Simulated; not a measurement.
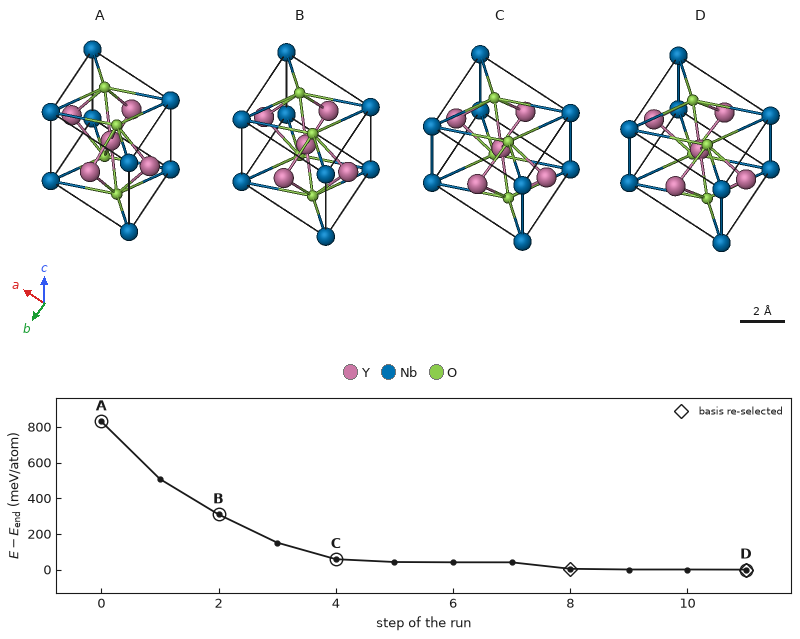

Frames of a relaxation of solid Y3NbO2 (a generated structure, set up in P6/mmm) (coarse preliminary run), marked on the history of the run. A ball-and-stick model of the cell of the calculation, seen from a free direction.

These are results of DFT PBE, scalar-relativistic, plane waves, PAW, not measurements. (plane-wave cutoff 420 eV; k-point mesh 6 × 6 × 4; occupations gaussian; smearing width 0.1 eV; collinear spin; cell and atoms relaxed; force threshold 0.04 eV/Å; at most 70 steps)

### What happens along the run?

The energy falls by 830 meV per atom in 9 accepted moves (11 points after the start). All forces vanish by symmetry, so only the cell relaxes. Pressure: 8.70 GPa at the start and 0.00 GPa at the end. At 2 points the geometry stayed and the basis and grid were re-selected for the new cell (energy shift of 36.3 meV per atom at most each time). The atoms keep their places relative to the cell (all moves are under 0.005 Å). The drawn cell changes as follows: a = b 5.580 → 6.580 Å (+17.9 %), c 3.778 → 2.942 Å (−22.1 %); the volume changes by +8.3 %. Near-neighbour distances that change, for instance: Y–Y 3.778 → 2.942 Å, Nb–Nb 3.778 → 2.942 Å, Nb–O 3.221 → 3.799 Å, Y–Y 2.790 → 3.290 Å. Among the angles between lasting bonds that change: O–Y–O 99.1° → 75.5°, Y–O–Y 99.1° → 75.5°, O–Y–O 80.9° → 104.5°. The space group stays P6/mmm (No. 191). Energy changes below include the shifts from bases selected anew. From step 0 to 2: volume +4.7 %, energy −521 meV per atom. From step 2 to 4: volume +4.3 %, energy −251 meV per atom. From step 4 to 11: volume −0.8 %, energy −58.6 meV per atom.

Limits of the set-up: the k-point mesh may be coarse for a cell with partly filled bands.

The PBE cell relaxation behind this (6 atoms in its input) needed 1.7 min of wall time on one thread of Intel Xeon 6975P-C (Granite Rapids), with a peak memory of 0.55 GiB. The command was `dft run input.yaml --threads 1 --pin off --max-ram 2560MiB --backend cpu --events-out ev --progress --plain --runs-dir out`. The host was shared, so the time is rough. The program was a development build.
